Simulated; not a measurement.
**C$_{3}$H$_{8}$Ga (SMILES C[CH2][Ga+][CH3]) (charge +1): density, localisation and related maps**

Input file:

```
crystal:
  periodic: [false, false, false]
  atoms:
    - {symbol: C, position_ang: [2.002646, 0.350461, 1.134568]}
    - {symbol: C, position_ang: [0.832746, -0.367242, 0.442256]}
    - {symbol: C, position_ang: [-2.555946, 1.500005, 0.632602]}
    - {symbol: Ga, position_ang: [-0.871709, 0.566567, 0.535655]}
    - {symbol: H, position_ang: [1.838708, 0.484367, 2.221398]}
    - {symbol: H, position_ang: [2.914363, -0.269499, 1.016714]}
    - {symbol: H, position_ang: [2.221977, 1.339429, 0.687514]}
    - {symbol: H, position_ang: [1.010037, -0.522371, -0.645640]}
    - {symbol: H, position_ang: [0.629057, -1.371137, 0.877762]}
    - {symbol: H, position_ang: [-2.619267, 2.226230, -0.203774]}
    - {symbol: H, position_ang: [-2.620729, 2.036426, 1.601653]}
    - {symbol: H, position_ang: [-3.383584, 0.765091, 0.555040]}
basis:
  gaussian: {orbitals: def2-TZVPD}
total_charge: 1
hamiltonian: {xc: pbe0}
output: {forces: true, orbitals: {seedname: orbitals}}
```

Run with:

```sh
dft run input.yaml --threads 2 --pin off --max-ram 4350MiB --events-out events.jsonl --progress --plain --runs-dir runs
```

Geometry: PBE-D3(BJ)/def2-SVP.

The calculation used isolated molecule in a Gaussian basis; Kohn-Sham density functional theory, functional PBE0.

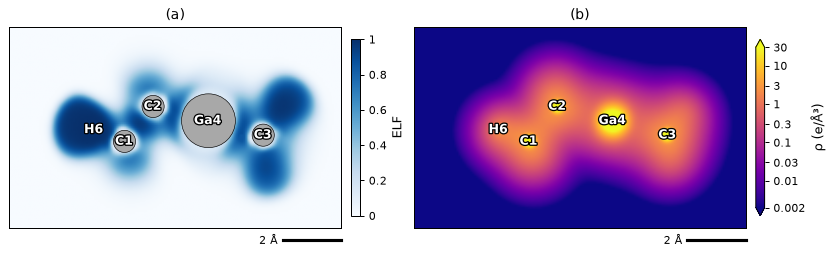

Figure 1. (a) electron localisation function; (b) total electron density on the plane of atoms C2, C1 and H6. Grey discs cover the atomic cores in the ELF map.

Question: What does the map show?

Answer: Atoms in the plane: C, Ga and H.
C–C (1.54 Å): the density is about 1.6 e/Å³ at the midpoint; the ELF peaks at about 0.95 between the atoms: localised, covalent bonding.
C–Ga (1.93 Å): the density is about 0.85 e/Å³ at the midpoint; the ELF peaks at about 0.90 in the valence shell of C, 0.7 Å from its nucleus, and is about 0.60 at the midpoint.
C–H (1.11 Å): the density is about 1.9 e/Å³ at the midpoint; the ELF climbs to about 1 towards the hydrogen, as it does in any bond to H (an ordinary covalent bond to hydrogen).

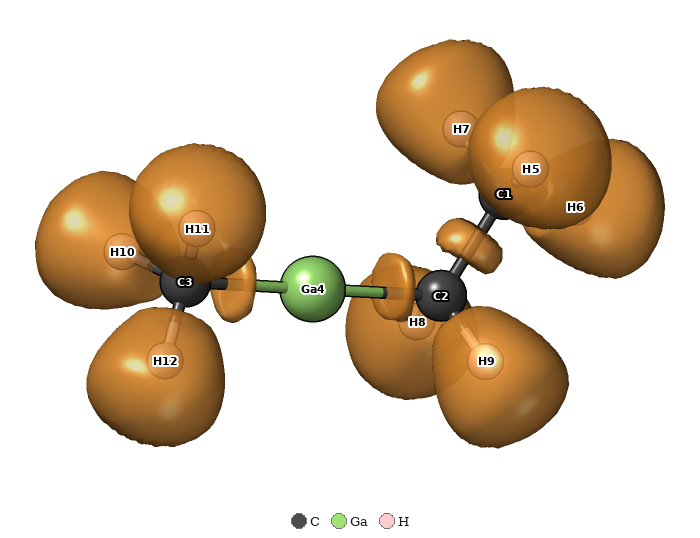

Figure 2. Isosurface of the electron localisation function at 0.8 (orange), seen at a tilt. Only the valence region is drawn (cores and ρ < 0.01 e/Å³ removed).

Question: Where are the electrons localised?

Answer: The surface consists of one region between bonded C–C atoms (shared pairs), eight regions around hydrogen nuclei and two lobes of the valence shell of C pointing towards Ga (polar bonds).

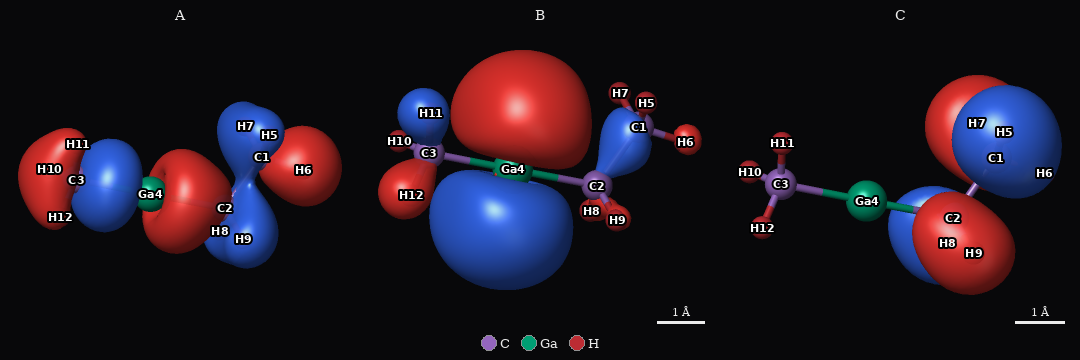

Figure 3. Three frontier orbitals at ±0.08 Å⁻³ᐟ² (red and blue are the two phases), in no order.

Question: Order the three orbitals by energy and name them.

Answer: C is the HOMO−1 (−14.55 eV). Its weight (Hirshfeld) is mainly on C1 (about 35 %), C2 (about 15 %), H5 (about 15 %), H7 (about 15 %), H8 (about 10 %) and H9 (about 10 %). A is the HOMO (−13.23 eV). Its weight (Hirshfeld) is mainly on C2 (about 25 %), Ga4 (about 20 %), C3 (about 15 %), C1 (about 15 %) and H6 (about 10 %). B is the LUMO (−6.49 eV). Its weight (Hirshfeld) is mainly on Ga4 (about 75 %) and C3 (about 5 %).

Question: What is the HOMO–LUMO gap?

Answer: 6.74 eV between the orbital energies.

The run behind this (12 atoms in its input) took 9.3 s (wall time) on 2 threads of Intel Xeon at 2.7 GHz. The host was shared, so the time is rough. The program was a development build.
